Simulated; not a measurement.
# Ga (hcp): from the first guess to the electronic structure

Task: find the zero-pressure cell of Ga (hcp) and describe its electrons. Whether the element takes this structure at low temperature is a separate question.

Program: an electronic-structure code. Level of theory: DFT r²SCAN, scalar-relativistic, plane waves, PAW (the target; the first runs use scalar-relativistic PBE). These are calculated values, not measurements.

### Step 1. Starting point

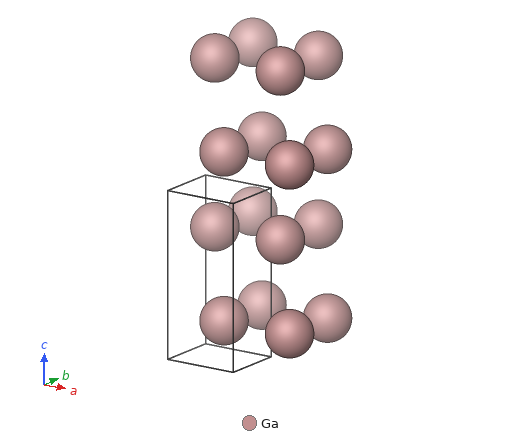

The starting structure, seen slightly off an axis (gallium pink). 2×2×2 cells are drawn.

Structure file:

```
Ga
1.0
     3.02591    0.00000    0.00000
    -1.51296    2.62052    0.00000
     0.00000    0.00000    4.94232
Ga
2
Direct
  0.33333 0.66667 0.75000
  0.66667 0.33333 0.25000
```

### Step 2. Relaxing cell and atoms (PBE, 8×8×4 mesh)

The input, input.yaml:

```yaml
crystal:
  lattice:
    - [3.0259128626, 0.0, 0.0]
    - [-1.5129564313, 2.6205174086, 0.0]
    - [0.0, 0.0, 4.9423243422]
  atoms:
    - { symbol: Ga, position: [0.3333333333, 0.6666666667, 0.75] }
    - { symbol: Ga, position: [0.6666666667, 0.3333333333, 0.25] }
basis:
  ecutwfc: 420
  ecutrho_ratio: 4
kpoints:
  mp_grid: { grid: [8, 8, 4] }
hamiltonian:
  xc: pbe
scf:
  occupations: { method: gaussian, width: 0.05 }
output:
  forces: true
  stress: true
  eigenvalues: true
relax:
  f_tol: 0.03
  max_steps: 60
  cell: { stress_tol: 0.3 }
```

What it wrote, shortened:

```text
Warning: RAYON_NUM_THREADS=2 ignored (pool sized by the plan → 2); use --threads N
[...]
Pseudopotentials: kind: paw
Pseudopotential: Ga, paw, valence charge 13, recommended cutoff 420 eV (normal), Ga.paw
Functional definition: PBE
[...]
Crystal: 2 atoms, lattice volume = 39.190 Å³
Basis set: ecut = 420 eV, 761 PW (Γ), exchange–correlation on 48×48×72 points (8 copies of the dense FFT grid, shifted against one another)
Bands: 17, of which v1, the nominal top of the filled ones, is band 13 counted from 1 (12 counted from 0)
Symmetry: 24 space group operations
Space group: P63/mmc (ITA 194), of the structure as read, at distance tolerance 3.4e-5 Å
k-points: 30 of 256
[...]
SCF iter   1: F=—  HF=-7565.876209 eV  |F-HF|=—  |Δ(HF+E_count)|=         —  Δρ=2.24e-3  dr2=9.32e-4  ethr=1.77e-3  ⟨swp⟩=5.4  Hψ=2376  notcnv=0
[...]
relax step   1: F+E_penalty+E_count = -7565.87576615 eV  Δ(F+E_penalty+E_count) = +0.000e0 eV  max|allowed force component| = 3.007e-17 eV/Å  Δτ_max = 0.0000 Å  P = -1.288 GPa  Ω = 39.190 Å³  (6 SCF iters, dr2 threshold 1.00e-7 eV, accepted)
[...]
relax step   2: F+E_penalty+E_count = -7565.88101619 eV  Δ(F+E_penalty+E_count) = -5.250e-3 eV  max|allowed force component| = 2.544e-17 eV/Å  Δτ_max = 0.0000 Å  P = -0.163 GPa  Ω = 38.119 Å³  energy of the carried Pulay correction = +2.901e-4 eV  (5 SCF iters, dr2 threshold 2.00e-7 eV, accepted)
[...]
relax step   3: F+E_penalty+E_count = -7565.88070672 eV  Δ(F+E_penalty+E_count) = +3.095e-4 eV  max|allowed force component| = 2.313e-17 eV/Å  Δτ_max = 0.0000 Å  P = -0.156 GPa  Ω = 38.119 Å³  stress off target by 2.01e-1 GPa  SCF on the basis re-selected at this cell (its energy is not [...]
SCF converged after 4 iterations
Free energy (F): -7565.880707 eV
[...]
E sigma→0 (E₀):  -7565.878770 eV
Entropy (-TS):   -0.003874 eV (-1.937 meV/atom)
Fermi energy:    9.733674 eV
[...]
--- Forces (eV/Å), atoms counted from 1 ---
  atom   1  Ga     0.00000000    -0.00000000     0.00000000
  atom   2  Ga     0.00000000     0.00000000     0.00000000
[...]
--- Stress (GPa, compression-positive) ---
       -0.200600       0.000000       0.000000
       -0.000000      -0.200600       0.000000
        0.000000       0.000000      -0.065562
  P = ⅓ Tr σ = -0.1556 GPa (-1.556 kbar)
--- Band table (eV; the first three rows and the last of 30) ---
  k-point 0: bands = ["-5.3698", "-5.2991", "-5.2664", "-5.2664", "-5.2450", "-5.2450", "-5.2162", "-5.2162", "-5.0893", "-5.0893", "-1.3783", "4.6393", "5.6647", "19.1967", "19.1967", "21.1317", "21.1317"]
[...]
--- Relaxed structure (2 steps of the walk, 2 accepted, 1 SCFs on fresh bases) ---
  F+E_penalty+E_count = -7565.88070672 eV   max|allowed force component| = 2.313e-17 eV/Å   (the final SCF, on the basis selected at the relaxed cell)
  cell:  # Å, volume = 38.1187 Å³
    - [2.9976856900459588, 0.0, 0.0]
    - [-1.4988428450229794, 2.5960719601408857, 0.0]
    - [0.0, 0.0, 4.898184368825197]
  atoms:
    - { symbol: Ga, position: [0.3333333333333333, 0.6666666666666666, 0.75] }
    - { symbol: Ga, position: [0.6666666666666666, 0.3333333333333333, 0.24999999999999997] }
```

Run time: 1.7 s. Hardware: 2 threads of an Arm CPU, shared host; peak memory 0.3 GiB.

How the relaxation went:

```csv
step,energy from step 1 (meV/atom),largest force component (eV/Å),pressure (GPa),volume (Å³/atom)
1,0.0,0.000,-1.29,19.595
2,-2.6,0.000,-0.16,19.059
3,-2.5,0.000,-0.16,19.059
```

Step 1 is the start. Step 3 repeats the geometry before it on a plane-wave basis chosen anew for the final cell, which shifts the energy by +0.2 meV/atom. The run keeps the 24 symmetry operations that it found, so it can't reach a distortion that breaks them.

This gives: volume 19.059 Å³/atom, pressure -0.16 GPa, metallic.

### Step 3. First run at r²SCAN

The input, input.yaml:

```yaml
crystal:
  lattice:
    - [2.99768569, 0.0, 0.0]
    - [-1.498842845, 2.5960719601, 0.0]
    - [0.0, 0.0, 4.8981843688]
  atoms:
    - { symbol: Ga, position: [0.3333333333, 0.6666666667, 0.75] }
    - { symbol: Ga, position: [0.6666666667, 0.3333333333, 0.25] }
basis:
  ecutwfc: 500
  ecutrho_ratio: 4
kpoints:
  mp_grid: { grid: [16, 16, 10] }
hamiltonian:
  xc: r2scan
scf:
  occupations: { method: gaussian, width: 0.05 }
output:
  forces: true
  stress: true
  eigenvalues: true
relax:
  f_tol: 0.02
  max_steps: 40
  cell: { stress_tol: 0.2, fix: [volume] }
```

What it wrote:

```text
Warning: RAYON_NUM_THREADS=2 ignored (pool sized by the plan → 2); use --threads N
Engine: dft, aarch64-unknown-linux-gnu
[... 1 set-up line as earlier in the session ...]
Pseudopotential: Ga, paw, valence charge 13, recommended cutoff 500 eV (meta_gga), Ga.paw
Functional definition: r2SCAN
  parameter k0 = 0.174
  parameter k1 = 0.065
  parameter a1 = 4.9479
  exchange = r2scan_x(k0 = k0, k1 = k1, a1 = a1)
  correlation = r2scan_c
Crystal: 2 atoms, lattice volume = 38.119 Å³
Basis set: ecut = 500 eV, 989 PW (Γ), exchange–correlation on 96×96×144 points (64 copies of the dense FFT grid, shifted against one another)
Bands: 17, of which v1, the nominal top of the filled ones, is band 13 counted from 1 (12 counted from 0)
[... 2 set-up lines as earlier in the session ...]
k-points: 180 of 2560
Non-local potential: Ga, projectors of the file, l = 0: 2, l = 1: 2, l = 2: 3, l = 3: 1
PAW form: soft (Blöchl's): semilocal exchange-correlation on the pseudo side does not see the compensation charge
PAW frozen core: Ga, regenerated for the run's functional (the file was generated under x = pbe(κ = 0.804, μ = 0.2195149727645171), c = pbe(β = 0.06672455060314922))
PAW one-centre angular grid: Ga, 590 points (default); XC on 160 Gauss nodes
Initial density: superposition of atomic densities (neutral atoms: chi_scale 0, normalization atom), corrected by the library's trained network
Initial wavefunctions: pseudopotential atomic-orbital guess
Functional: x = r2scan, c = r2scan; τ floored in thin density (d = 2e-4 eV/Å³)
SCF iter   1: F=—  HF=-7580.198928 eV  |F-HF|=—  |Δ(HF+E_count)|=         —  Δρ=1.18e-2  dr2=1.90e-2  dr2_τ=5.81e-4  ethr=1.77e-3  ⟨swp⟩=5.2  Hψ=14059  notcnv=0
preconditioner: auto → none  [metal: Δε(μ)=0.024 eV  Ē_g=17.824 eV  σ=0.050 eV  W_gap=0.27  n_scr=8 (ndim 8)  ℏωp=30.7 eV  f_vac=0.000  D(μ)=0.85/eV (n_scr^D=2)  sad-step TF]
SCF iter   2: F=—  HF=-7580.203622 eV  |F-HF|=—  |Δ(HF+E_count)|=   4.69e-3  Δρ=3.34e-3  dr2=1.60e-3  dr2_τ=5.45e-5  ethr=7.31e-5  ⟨swp⟩=2.0  Hψ=7516  notcnv=0  defer=46
SCF iter   3: F=—  HF=-7580.203753 eV  |F-HF|=—  |Δ(HF+E_count)|=   1.30e-4  Δρ=2.19e-3  dr2=6.65e-4  dr2_τ=4.36e-6  ethr=6.16e-6  ⟨swp⟩=2.0  Hψ=5250  notcnv=0  defer=46
SCF iter   4: F=—  HF=-7580.203934 eV  |F-HF|=—  |Δ(HF+E_count)|=   1.82e-4  Δρ=7.43e-4  dr2=7.66e-5  dr2_τ=4.60e-7  ethr=2.56e-6  ⟨swp⟩=2.0  Hψ=3557  notcnv=0  defer=46
SCF iter   5: F=—  HF=-7580.203960 eV  |F-HF|=—  |Δ(HF+E_count)|=   2.58e-5  Δρ=1.37e-4  dr2=2.50e-6  dr2_τ=1.36e-8  ethr=2.94e-7  ⟨swp⟩=2.0  Hψ=3558  notcnv=0  defer=46
SCF iter   6: F=-7580.203961 eV  HF=-7580.203961 eV  |F-HF|=1.81e-9  |Δ(HF+E_count)|=   7.09e-7  Δρ=1.53e-5  dr2=3.07e-8  dr2_τ=1.77e-10  ethr=3.85e-10  ⟨swp⟩=4.9  Hψ=15040  notcnv=0
SCF 1 converged in 6 iterations: F = -7580.203961 eV  dr2 = 3.07e-8
relax step   1: F+E_penalty+E_count = -7580.20396080 eV  Δ(F+E_penalty+E_count) = +0.000e0 eV  max|allowed force component| = 3.701e-17 eV/Å  Δτ_max = 0.0000 Å  P = -2.949 GPa  Ω = 38.119 Å³  fix = [volume]  reactions: volume -2.949 GPa  (6 SCF iters, dr2 threshold 1.00e-7 eV, accepted)
Initial density: handed on by an earlier stage of this run
Initial wavefunctions: those handed on with the density
iter 1 solved again at ethr=5.50e-7 eV; its pass at ethr=3.10e-3 eV (dr2=1.43e-4 eV) is discarded
SCF iter   1: F=—  HF=-7580.204186 eV  |F-HF|=—  |Δ(HF+E_count)|=         —  Δρ=5.24e-4  dr2=1.41e-4  dr2_τ=1.02e-4  ethr=5.50e-7  ⟨swp⟩=2.0  Hψ=17148  notcnv=0
preconditioner: auto → none  [metal: Δε(μ)=0.005 eV  Ē_g=17.639 eV  σ=0.050 eV  W_gap=0.05  n_scr=8 (ndim 8)  ℏωp=30.7 eV  f_vac=0.000  D(μ)=0.81/eV (n_scr^D=2)]
SCF iter   2: F=—  HF=-7580.204498 eV  |F-HF|=—  |Δ(HF+E_count)|=   3.12e-4  Δρ=1.25e-4  dr2=6.55e-6  dr2_τ=4.23e-8  ethr=5.44e-7  ⟨swp⟩=2.0  Hψ=3603  notcnv=0
SCF iter   3: F=—  HF=-7580.204500 eV  |F-HF|=—  |Δ(HF+E_count)|=   2.57e-6  Δρ=4.66e-5  dr2=8.87e-7  dr2_τ=6.34e-9  ethr=2.52e-8  ⟨swp⟩=2.0  Hψ=3602  notcnv=0
SCF iter   4: F=-7580.204501 eV  HF=-7580.204501 eV  |F-HF|=6.06e-9  |Δ(HF+E_count)|=   5.50e-7  Δρ=4.90e-6  dr2=6.96e-9  dr2_τ=5.94e-11  ethr=7.69e-10  ⟨swp⟩=5.5  Hψ=14347  notcnv=0
SCF 2 converged in 4 iterations: F = -7580.204501 eV  dr2 = 6.96e-9
relax step   2: F+E_penalty+E_count = -7580.20450079 eV  Δ(F+E_penalty+E_count) = -5.400e-4 eV  max|allowed force component| = 6.939e-17 eV/Å  Δτ_max = 0.0000 Å  P = -2.963 GPa  Ω = 38.119 Å³  energy of the carried Pulay correction = +1.753e-7 eV  fix = [volume]  reactions: volume -2.963 GPa  (4 SCF iters, dr2 threshold 2.00e-7 eV, accepted)
Initial wavefunctions: pseudopotential atomic-orbital guess (no wavefunctions were taken with the density)
iter 1 solved again at ethr=3.71e-8 eV; its pass at ethr=3.10e-3 eV (dr2=9.65e-6 eV) is discarded
SCF iter   1: F=—  HF=-7580.204478 eV  |F-HF|=—  |Δ(HF+E_count)|=         —  Δρ=6.81e-5  dr2=4.23e-8  dr2_τ=2.07e-8  ethr=3.71e-8  ⟨swp⟩=3.6  Hψ=22821  notcnv=0
preconditioner: auto → none  [metal: Δε(μ)=0.004 eV  Ē_g=17.640 eV  σ=0.050 eV  W_gap=0.04  n_scr=8 (ndim 8)  ℏωp=30.7 eV  f_vac=0.000  D(μ)=0.82/eV (n_scr^D=2)]
SCF iter   2: F=—  HF=-7580.204498 eV  |F-HF|=—  |Δ(HF+E_count)|=   2.04e-5  Δρ=3.40e-5  dr2=1.03e-8  dr2_τ=5.28e-8  ethr=1.63e-10  ⟨swp⟩=2.4  Hψ=5370  notcnv=0
SCF iter   3: F=—  HF=-7580.204505 eV  |F-HF|=—  |Δ(HF+E_count)|=   6.40e-6  Δρ=5.54e-6  dr2=7.92e-10  dr2_τ=1.31e-9  ethr=3.94e-11  ⟨swp⟩=2.0  Hψ=5405  notcnv=0
SCF iter   4: F=-7580.204505 eV  HF=-7580.204505 eV  |F-HF|=1.02e-9  |Δ(HF+E_count)|=   1.61e-7  Δρ=5.38e-7  dr2=3.10e-11  dr2_τ=6.53e-12  ethr=1.23e-12  ⟨swp⟩=4.8  Hψ=11710  notcnv=0
SCF 3 converged in 4 iterations: F = -7580.204505 eV  dr2 = 3.10e-11
relax step   3: F+E_penalty+E_count = -7580.20450489 eV  Δ(F+E_penalty+E_count) = -4.104e-6 eV  max|allowed force component| = 3.701e-17 eV/Å  Δτ_max = 0.0000 Å  P = -2.963 GPa  Ω = 38.119 Å³  fix = [volume]  reactions: volume -2.963 GPa  stress off target by 2.24e-2 GPa on what of the cell is left free  SCF on the basis re-selected at this cell (its energy is not comparable with the rows above)  (4 SCF iters)
basis re-selected at this cell: Δ(F+E_penalty+E_count) = -4.104e-6 eV, ΔP = +0.000 GPa vs the last step (what re-selecting the basis moved, of the pressure what is left beyond the Pulay correction that the steps carried, after the strain that the cell walked since its last selection, with what the two solves' SCF thresholds leave and, on support functions, any second-order correction that the steps lacked; it is no measure of the basis error at this ecutwfc). This SCF's stress stands 2.24e-2 GPa from its target on what of the cell is left free (relax.cell.stress_tol is 2.00e-1 GPa) and its largest allowed force component is 3.70e-17 eV/Å (relax.f_tol is 2.00e-2 eV/Å): within both
SCF converged after 4 iterations
Free energy (F): -7580.204505 eV
Harris-Foulkes:  -7580.204505 eV  (|F-HF|=1.02e-9)
Internal energy: -7580.203482 eV  (E = F + TS)
E sigma→0 (E₀):  -7580.203993 eV
Entropy (-TS):   -0.001023 eV (-0.511 meV/atom)
Fermi energy:    9.500689 eV
--- Per-component energies (eV) ---
  E_band       = -88.262808
  E_kinetic    = 227.507326
  E_local      = -3582.823567  (includes V_loc(G=0)·N_el)
  E_nonlocal   = 848.343883
  E_hartree    = 1684.343100
  E_xc         = -124.447679
  E_vxc        = -119.206100  (∫ρ·V_xc dr)
  E_paw        = -4000.628231  (= ΣΔE_a)
  E_vpaw       = -837.555968  (= ΣTr[D̂ρ^β])
  E_aug_tail   = -0.000093  (compensation charges beyond the density's cutoff)
  E_vtau       = 6.785590  (kinetic-family band-sum trace: ∫τ·v_τ [+ j·A + Jᵃ·Aᵃ] dr)
  E_ewald      = -2631.192083
  E_core_change = -1.306140  (= ΣΔE_core)
  E_smearing   = -0.001023  (= −TS)
  E_closure    = 0.000000  (closes the sum)
  Σ components = -7580.204505   (vs F -7580.204505, Δ=0.00e0)
--- Forces (eV/Å), atoms counted from 1 ---
  atom   1  Ga     0.00000000    -0.00000000    -0.00000000
  atom   2  Ga     0.00000000     0.00000000     0.00000000
  max |Σ_I F_I| component: 1.85e-17 eV/Å
--- Stress (GPa, compression-positive) ---
       -2.973729       0.000000       0.000000
        0.000000      -2.973729       0.000000
        0.000000       0.000000      -2.940181
  P = ⅓ Tr σ = -2.9625 GPa (-29.625 kbar)
--- Band table (eV; the first three rows and the last of 180) ---
  k-point 0: bands = ["-6.0285", "-5.9426", "-5.9296", "-5.9296", "-5.9062", "-5.9062", "-5.8688", "-5.8688", "-5.7314", "-5.7314", "-2.0799", "4.4557", "5.3482", "19.5271", "19.5271", "21.5756", "21.5756"]
  k-point 1: bands = ["-6.0256", "-5.9435", "-5.9336", "-5.9336", "-5.9086", "-5.9086", "-5.8608", "-5.8608", "-5.7329", "-5.7329", "-2.0118", "3.5083", "6.4282", "19.5860", "19.5860", "21.5713", "21.5713"]
  k-point 2: bands = ["-6.0172", "-5.9465", "-5.9407", "-5.9407", "-5.9152", "-5.9152", "-5.8424", "-5.8424", "-5.7379", "-5.7379", "-1.8069", "2.3541", "7.9793", "19.7035", "19.7595", "19.7595", "21.5368"]
  k-point 179: bands = ["-6.0009", "-6.0009", "-5.9076", "-5.9076", "-5.8626", "-5.8626", "-5.8273", "-5.8273", "-5.7239", "-5.7239", "6.4446", "6.4446", "7.8371", "7.8371", "9.1210", "9.1210", "18.8164"]
--- Relaxed structure (2 steps of the walk, 2 accepted, 1 SCFs on fresh bases) ---
  F+E_penalty+E_count = -7580.20450489 eV   max|allowed force component| = 3.701e-17 eV/Å   (the final SCF, on the basis selected at the relaxed cell)
  cell:  # Å, volume = 38.1187 Å³
    - [3.006522403333408, 0.0, 0.0]
    - [-1.503261201666704, 2.603724778333776, 0.0]
    - [0.0, 0.0, 4.869433382915869]
  atoms:
    - { symbol: Ga, position: [0.3333333333333333, 0.6666666666666666, 0.75] }
    - { symbol: Ga, position: [0.6666666666666666, 0.3333333333333333, 0.25] }
```

Run time: 14 s. Hardware: 2 threads of an Arm CPU, shared host; peak memory 0.51 GiB.

Step by step:

```csv
step,energy from step 1 (meV/atom),largest force component (eV/Å),pressure (GPa),volume (Å³/atom)
1,0.0,0.000,-2.95,19.059
2,-0.3,0.000,-2.96,19.059
3,-0.3,0.000,-2.96,19.059
```

Step 1 is the start. Step 3 repeats the geometry before it on a plane-wave basis chosen anew for the final cell, which leaves the energy as it was. The run keeps the 24 symmetry operations that it found, so it can't reach a distortion that breaks them.

Result: volume 19.059 Å³/atom, pressure -2.96 GPa, a metal on this mesh.

### Step 4. Next volume: 18.683 Å³/atom, shape and atoms relaxed

input.yaml: that of step 3 with these lines changed.

```diff
@@ -2,5 +2,5 @@
   lattice:
-    - [2.99768569, 0.0, 0.0]
-    - [-1.498842845, 2.5960719601, 0.0]
-    - [0.0, 0.0, 4.8981843688]
+    - [2.9865973955, 0.0, 0.0]
+    - [-1.4932986977, 2.5864692153, 0.0]
+    - [0.0, 0.0, 4.8371623782]
   atoms:
@@ -22,4 +22,4 @@
 relax:
-  f_tol: 0.02
+  f_tol: 0.01
   max_steps: 40
-  cell: { stress_tol: 0.2, fix: [volume] }
+  cell: { stress_tol: 0.1, fix: [volume] }
```

What it wrote, shortened:

```text
Warning: RAYON_NUM_THREADS=2 ignored (pool sized by the plan → 2); use --threads N
[...]
[... 3 set-up lines as earlier in the session ...]
[...]
Crystal: 2 atoms, lattice volume = 37.366 Å³
Basis set: ecut = 500 eV, 965 PW (Γ), exchange–correlation on 96×96×144 points (64 copies of the dense FFT grid, shifted against one another)
Bands: 17, of which v1, the nominal top of the filled ones, is band 13 counted from 1 (12 counted from 0)
[... 1 set-up line as earlier in the session ...]
Space group: P63/mmc (ITA 194), of the structure as read, at distance tolerance 3.3e-5 Å
k-points: 180 of 2560
[...]
SCF iter   1: F=—  HF=-7580.210902 eV  |F-HF|=—  |Δ(HF+E_count)|=         —  Δρ=1.20e-2  dr2=1.94e-2  dr2_τ=6.73e-4  ethr=1.77e-3  ⟨swp⟩=5.3  Hψ=14063  notcnv=0
[...]
--- Stress (GPa, compression-positive) ---
       -2.035461      -0.000000       0.000000
        0.000000      -2.035461       0.000000
        0.000000       0.000000      -2.162032
  P = ⅓ Tr σ = -2.0777 GPa (-20.777 kbar)
--- Band table (eV; the first three rows and the last of 180) ---
  k-point 0: bands = ["-5.7851", "-5.6916", "-5.6781", "-5.6781", "-5.6534", "-5.6534", "-5.6138", "-5.6138", "-5.4699", "-5.4699", "-1.9710", "4.7106", "5.5144", "19.9683", "19.9683", "22.0373", "22.0373"]
[...]
--- Relaxed structure (1 steps of the walk, 1 accepted, 1 SCFs on fresh bases) ---
  F+E_penalty+E_count = -7580.21639011 eV   max|allowed force component| = 3.701e-17 eV/Å   (the final SCF, on the basis selected at the relaxed cell)
  cell:  # Å, volume = 37.3658 Å³
    - [2.9865973954541354, -2.8867429934261788e-11, 0.0]
    - [-1.4932986977020675, 2.5864692153541538, 0.0]
    - [0.0, 0.0, 4.8371623782]
  atoms:
    - { symbol: Ga, position: [0.33333333333333326, 0.6666666666666665, 0.7499999999999999] }
    - { symbol: Ga, position: [0.6666666666666665, 0.33333333333333326, 0.24999999999999994] }
```

Run time: 11 s. Hardware: 2 threads of an Arm CPU, shared host; peak memory 0.5 GiB.

The steps of the relaxation:

```csv
step,energy from step 1 (meV/atom),largest force component (eV/Å),pressure (GPa),volume (Å³/atom)
1,0.0,0.000,-2.08,18.683
2,0.0,0.000,-2.08,18.683
```

Step 1 is the start. Step 2 repeats the geometry before it on a plane-wave basis chosen anew for the final cell, which leaves the energy as it was. The run keeps the 24 symmetry operations that it found, so it can't reach a distortion that breaks them.

Result: volume 18.683 Å³/atom, pressure -2.08 GPa, a metal on this mesh.

### Step 5. Volume 17.936 Å³/atom, shape and atoms relaxed

input.yaml: that of step 4 with these lines changed.

```diff
@@ -2,5 +2,5 @@
   lattice:
-    - [2.9865973955, 0.0, 0.0]
-    - [-1.4932986977, 2.5864692153, 0.0]
-    - [0.0, 0.0, 4.8371623782]
+    - [2.9462466541, 0.0, 0.0]
+    - [-1.473123327, 2.5515244483, 0.0]
+    - [0.0, 0.0, 4.7718093821]
   atoms:
@@ -22,4 +22,4 @@
 relax:
-  f_tol: 0.01
+  f_tol: 0.04
   max_steps: 40
-  cell: { stress_tol: 0.1, fix: [volume] }
+  cell: { stress_tol: 0.4, fix: [volume] }
```

What it wrote, shortened:

```text
Warning: RAYON_NUM_THREADS=2 ignored (pool sized by the plan → 2); use --threads N
[...]
[... 3 set-up lines as earlier in the session ...]
[...]
Crystal: 2 atoms, lattice volume = 35.872 Å³
Basis set: ecut = 500 eV, 941 PW (Γ), exchange–correlation on 96×96×144 points (64 copies of the dense FFT grid, shifted against one another)
Bands: 17, of which v1, the nominal top of the filled ones, is band 13 counted from 1 (12 counted from 0)
[... 2 set-up lines as earlier in the session ...]
k-points: 180 of 2560
[...]
SCF iter   1: F=—  HF=-7580.219545 eV  |F-HF|=—  |Δ(HF+E_count)|=         —  Δρ=1.20e-2  dr2=1.94e-2  dr2_τ=9.03e-4  ethr=1.77e-3  ⟨swp⟩=5.1  Hψ=13653  notcnv=0
[...]
  atom   2  Ga    -0.00000000     0.00000000     0.00000000
[...]
--- Stress (GPa, compression-positive) ---
        0.133774      -0.000000       0.000000
       -0.000000       0.133774       0.000000
        0.000000       0.000000       0.005289
  P = ⅓ Tr σ = 0.0909 GPa (0.909 kbar)
--- Band table (eV; the first three rows and the last of 180) ---
  k-point 0: bands = ["-5.2759", "-5.1650", "-5.1502", "-5.1502", "-5.1223", "-5.1223", "-5.0786", "-5.0786", "-4.9204", "-4.9204", "-1.7398", "5.2481", "5.8662", "20.8946", "20.8946", "23.0018", "23.0018"]
[...]
--- Relaxed structure (1 steps of the walk, 1 accepted, 1 SCFs on fresh bases) ---
  F+E_penalty+E_count = -7580.22611780 eV   max|allowed force component| = 6.939e-17 eV/Å   (the final SCF, on the basis selected at the relaxed cell)
  cell:  # Å, volume = 35.8717 Å³
    - [2.9462466541199164, -2.886752361185178e-11, 0.0]
    - [-1.4731233270349582, 2.5515244482971857, 0.0]
    - [0.0, 0.0, 4.7718093821]
  atoms:
    - { symbol: Ga, position: [0.3333333333333333, 0.6666666666666667, 0.75] }
    - { symbol: Ga, position: [0.6666666666666667, 0.3333333333333333, 0.25] }
```

It took 10 s on 2 threads of an Arm CPU, shared host; peak memory 0.49 GiB.

Step by step:

```csv
step,energy from step 1 (meV/atom),largest force component (eV/Å),pressure (GPa),volume (Å³/atom)
1,0.0,0.000,0.09,17.936
2,0.0,0.000,0.09,17.936
```

Step 1 is the start. Step 2 repeats the geometry before it on a plane-wave basis chosen anew for the final cell, which leaves the energy as it was.

Result: volume 17.936 Å³/atom, pressure 0.09 GPa, no gap.

(Continued in part 2 of 2.)
